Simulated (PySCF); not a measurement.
## Pb⁻: atomic calculation

System: Pb⁻, configuration 1s2 2s2 2p6 3s2 3p6 3d10 4s2 4p6 4d10 4f14 5s2 5p6 5d10 6s2 6p3, multiplicity 4.
Method: unrestricted LDA, aug-cc-pVDZ-PP with ECP60, scalar-relativistic core potential (PySCF).

## Input
```python
from pyscf import gto, scf, dft, mp, cc
mol = gto.M(atom="Pb 0 0 0", charge=-1, spin=3, symmetry="D2h",
            basis="aug-cc-pVDZ-PP",
            ecp="aug-cc-pVDZ-PP")
mf = dft.UKS(mol, xc="LDA,VWN")
mf.irrep_nelec = {'Ag': (4, 4), 'B1g': (1, 1), 'B2g': (1, 1), 'B3g': (1, 1), 'B1u': (2, 1), 'B2u': (2, 1), 'B3u': (2, 1)}
mf.kernel()
```

The script is an equivalent of what the driver set up; the driver started from orbitals of its own, so the log can be shorter than this script's would be, and it computed the properties (radii, ⟨L²⟩, response) afterwards. It held the occupations shell by shell, which the script's counts by irreducible representation don't always enforce.

Hardware: 1 CPU thread, shared host.

## Output (extracts)
```
damping factor = 0
level_shift factor = 0
DIIS = <class 'pyscf.scf.diis.CDIIS'>
diis_start_cycle = 1
diis_space = 10
diis_damp = 0
SCF conv_tol = 1e-09
SCF conv_tol_grad = None
number electrons alpha = 13  beta = 10
XC functionals = LDA,VWN
    P. A. M. Dirac.,  Math. Proc. Cambridge Philos. Soc. 26, 376 (1930)
    F. Bloch.,  Z. Phys. 57, 545 (1929)
    S. H. Vosko, L. Wilk, and M. Nusair.,  Can. J. Phys. 58, 1200 (1980)
cycle= 1 E= -192.616637684665  delta_E= -0.0136  |g|= 0.0269  |ddm|= 0.529
cycle= 2 E= -192.616811492928  delta_E= -0.000174  |g|= 0.0185  |ddm|= 0.0951
cycle= 3 E= -192.616958743455  delta_E= -0.000147  |g|= 0.00378  |ddm|= 0.0545
cycle= 4 E= -192.616979675868  delta_E= -2.09e-05  |g|= 4.16e-05  |ddm|= 0.0191
cycle= 5 E= -192.616979679407  delta_E= -3.54e-09  |g|= 4.29e-06  |ddm|= 0.000598
cycle= 6 E= -192.616979679444  delta_E= -3.62e-11  |g|= 2.24e-07  |ddm|= 3.04e-05
converged SCF energy = -192.616979679444  <S^2> = 3.750991  2S+1 = 4.0004955
```

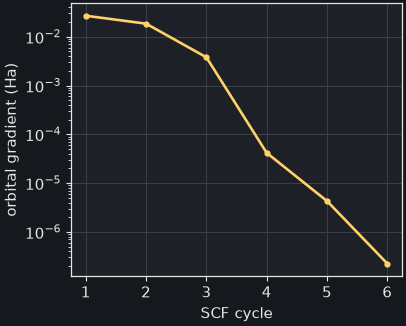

Figure 1. Convergence: orbital gradient against the SCF cycle. The residual falls at every step. It goes from 0.027 to 2.2×10⁻⁷ in 6 steps.

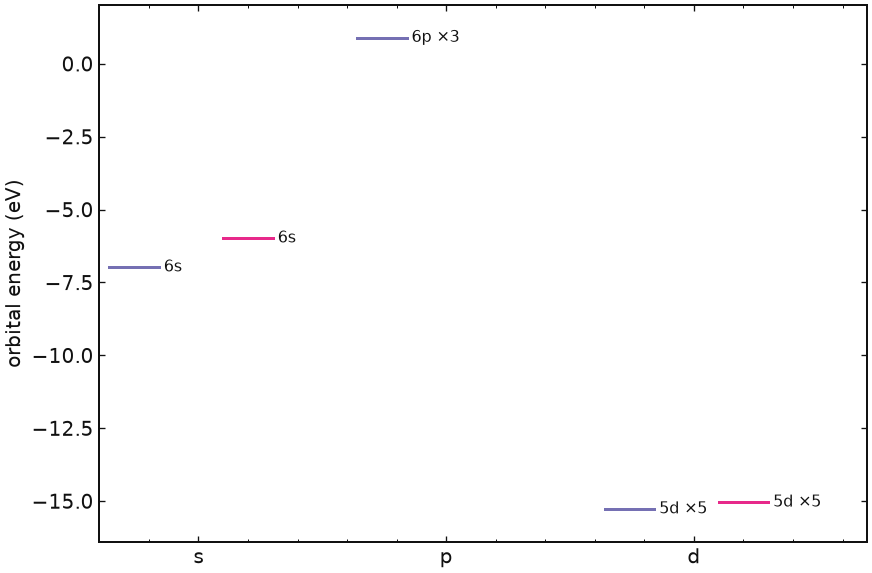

Figure 2. Orbital energies of the mean field, from the top down to −15.3 eV, by angular momentum, α spin at the left of each column and β at the right; ×n counts the orbitals under one label. The highest filled orbital is 6p α at 0.893 eV, the lowest empty one p β at 1.93 eV. A filled level above zero isn't a property of the atom (see the remarks).

## Summary

- outcome: converged; a filled orbital lies above zero
- total energy (valence electrons, under a core potential): −192.616980 hartree
- ⟨S²⟩: 3.751
- SCF iterations: 6

## Notes

The highest filled orbital (6p, 0.893 eV) lies above zero. That is common for anions, where the functional's self-interaction leaves the outer electrons unbound; only the finite basis holds them, so such levels depend on it.
